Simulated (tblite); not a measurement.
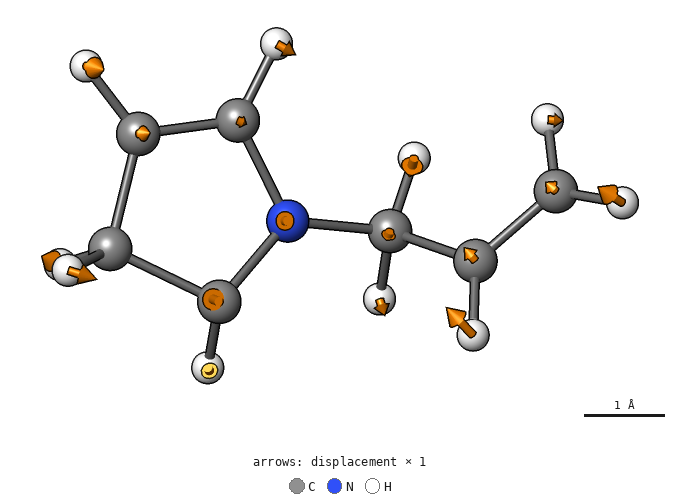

This is a relaxation of C$_{7}$H$_{10}$N (multiplicity 2). The starting structure is drawn; orange arrows show the displacements, at their true length. The two geometries are superimposed by the best rigid fit.

The picture is a ball-and-stick view, seen face on.

The calculation used tblite, GFN2-xTB geometry optimisation, gas phase. 

**What happened in the run?**

The largest move after the best rigid fit is that of a C atom, 0.58 Å. By element the largest moves are C 0.58 Å, H 0.55 Å, N 0.32 Å. Near-neighbour distances that change, for instance: C–N 1.457 → 1.370 Å, C–H 1.131 → 1.071 Å, C–N 1.430 → 1.370 Å, C–C 1.528 → 1.488 Å. Bond angles that change, for instance: C–C–H 104.3° → 127.2°, N–C–H 108.5° → 121.2°, C–C–C 115.5° → 124.3°. Groups turn about C–N by about 25°. Over 105 geometry steps the energy falls by 92.6 kJ/mol. The run took 0.65 s on 1 thread of Arm Neoverse V1, with other jobs on the host.
